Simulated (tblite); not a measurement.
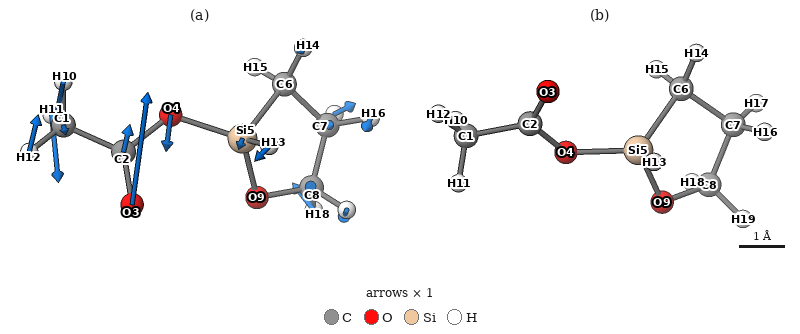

The structure of C5H10O3Si before (left) and after (right) a relaxation, at one scale. The blue arrows give the displacements, at their true length.

Style: ball-and-stick. Shown at a tilt.

The calculation used GFN2-xTB geometry optimisation, gas phase (tblite). 

Summarise the run.

The atom that moves furthest after the best rigid fit is O3 (2.67 Å). By element the largest moves are O 2.67 Å, H 1.86 Å, C 0.68 Å, Si 0.29 Å. Near-neighbour distances that change, for instance: Si5–O9 1.714 → 1.626 Å, C2–O4 1.404 → 1.327 Å, C7–C8 1.465 → 1.531 Å, O4–Si5 1.712 → 1.653 Å. Bond angles that change, for instance: O4–Si5–C6 105.9° → 118.6°, O4–Si5–O9 115.1° → 103.6°, Si5–O9–C8 106.5° → 114.1°. Groups turn about O4–Si5 by about 115°, C7–C8 by about 40°, C8–O9 by about 40°. After 211 geometry steps the energy has fallen by 95.8 kJ/mol. Cost: 1.7 s on 1 thread of Arm Neoverse V1, on a shared host.
